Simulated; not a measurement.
Consider Ca5Ge32 (interface cell).

The calculation's input:

```
crystal:
  lattice:
    - [4.000810168, 0.0, 0.0]
    - [-2.000405084, 3.4648032412, 0.0]
    - [0.0, -4.6197376549, 61.5764640981]
  atoms:
    - { symbol: Ge, position: [0.0132625666, 0.0265251332, 0.0198938499] }
    - { symbol: Ge, position: [0.355437611, 0.710875222, 0.0331564165] }
    - { symbol: Ge, position: [0.3819627442, 0.7639254884, 0.0729441163] }
    - { symbol: Ge, position: [0.7241377886, 0.4482755772, 0.0862066829] }
    - { symbol: Ge, position: [0.7506629218, 0.5013258435, 0.1259943826] }
    - { symbol: Ge, position: [0.0928379662, 0.1856759323, 0.1392569492] }
    - { symbol: Ge, position: [0.1193630994, 0.2387261987, 0.179044649] }
    - { symbol: Ge, position: [0.4615381437, 0.9230762875, 0.1923072156] }
    - { symbol: Ge, position: [0.4880632769, 0.9761265539, 0.2320949154] }
    - { symbol: Ge, position: [0.8302383213, 0.6604766427, 0.245357482] }
    - { symbol: Ge, position: [0.8567634545, 0.713526909, 0.2851451818] }
    - { symbol: Ge, position: [0.2007069023, 0.4014138047, 0.3010603535] }
    - { symbol: Ca, position: [0.5555852641, 0.1111705281, 0.3333778961] }
    - { symbol: Ge, position: [0.9117628235, 0.8235256469, 0.3676442352] }
    - { symbol: Ge, position: [0.5902305358, 0.1804610716, 0.3853458037] }
    - { symbol: Ca, position: [0.277792632, 0.5555852641, 0.416688948] }
    - { symbol: Ge, position: [0.6339701914, 0.2679403829, 0.4509552872] }
    - { symbol: Ge, position: [0.3124379038, 0.6248758076, 0.4686568557] }
    - { symbol: Ca, position: [1.0, 1.0, 0.5] }
    - { symbol: Ge, position: [0.9867374334, 0.9734748668, 0.9801061501] }
    - { symbol: Ge, position: [0.644562389, 0.289124778, 0.9668435835] }
    - { symbol: Ge, position: [0.6180372558, 0.2360745116, 0.9270558837] }
    - { symbol: Ge, position: [0.2758622114, 0.5517244228, 0.9137933171] }
    - { symbol: Ge, position: [0.2493370782, 0.4986741565, 0.8740056174] }
    - { symbol: Ge, position: [0.9071620338, 0.8143240677, 0.8607430508] }
    - { symbol: Ge, position: [0.8806369006, 0.7612738013, 0.820955351] }
    - { symbol: Ge, position: [0.5384618563, 0.0769237125, 0.8076927844] }
    - { symbol: Ge, position: [0.5119367231, 0.0238734461, 0.7679050846] }
    - { symbol: Ge, position: [0.1697616787, 0.3395233573, 0.754642518] }
    - { symbol: Ge, position: [0.1432365455, 0.286473091, 0.7148548182] }
    - { symbol: Ge, position: [0.7992930977, 0.5985861953, 0.6989396465] }
    - { symbol: Ca, position: [0.4444147359, 0.8888294719, 0.6666221039] }
    - { symbol: Ge, position: [0.0882371765, 0.1764743531, 0.6323557648] }
    - { symbol: Ge, position: [0.4097694642, 0.8195389284, 0.6146541963] }
    - { symbol: Ca, position: [0.722207368, 0.4444147359, 0.583311052] }
    - { symbol: Ge, position: [0.3660298086, 0.7320596171, 0.5490447128] }
    - { symbol: Ge, position: [0.6875620962, 0.3751241924, 0.5313431443] }
scf:
  occupations: { method: gaussian, width: 0.05 }
output:
  forces: true
  stress: false
  eigenvalues: true
  write_density: true
  write_potential: true
  elf: true
  volumetric_format: npy
hamiltonian:
  xc: pbe
kpoints:
  mp_grid: { grid: [12, 12, 1] }
relax:
  f_tol: 0.02
  adjacent_minimum: "off"
  max_steps: 60
  constraints:
    - { sites: [0, 1, 2, 3, 4, 5, 6, 7, 8, 9, 19, 20, 21, 22, 23, 24, 25, 26, 27, 28] }
```

Run with:

```sh
dft run input.yaml --threads 16 --pin off --max-ram 45056MiB --backend cpu --events-out ev --progress --plain --runs-dir out
```

The fields are those of the relaxed geometry.

The calculation used DFT PBE, scalar-relativistic, plane waves, PAW.

Q: What can the converged valence pseudo-density and electron localisation function tell about the bonding?

A: Ge–Ge (2.45 Å): the density is about 0.49 e/Å³ at the midpoint; the ELF peaks at about 0.75 between the atoms.
Ca–Ge (3.15 Å): ρ at the midpoint is about 0.1 e/Å³; the ELF is about 0.25 at the midpoint and 0.05 at its lowest between the atoms (no shared electron pair shows on this line).

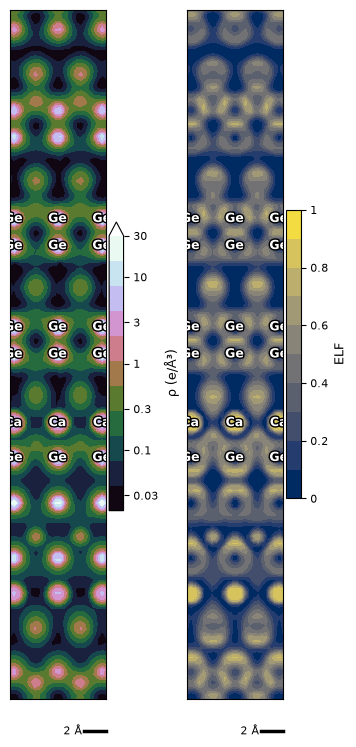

Computed valence pseudo-density and electron localisation function on the (101̄) plane of the calculation cell, in this order. Atoms just off the plane (Ge, 0.3 Å away and Ca, 0.4 Å away) can leave unmarked features too.

Timing: the PBE relaxation behind this (37 atoms in its input) took 2.7 min of wall time on 16 threads of Intel Xeon Platinum 8488C (Sapphire Rapids), with a peak memory of 21 GiB. The host was shared with other jobs. The program was a development build.
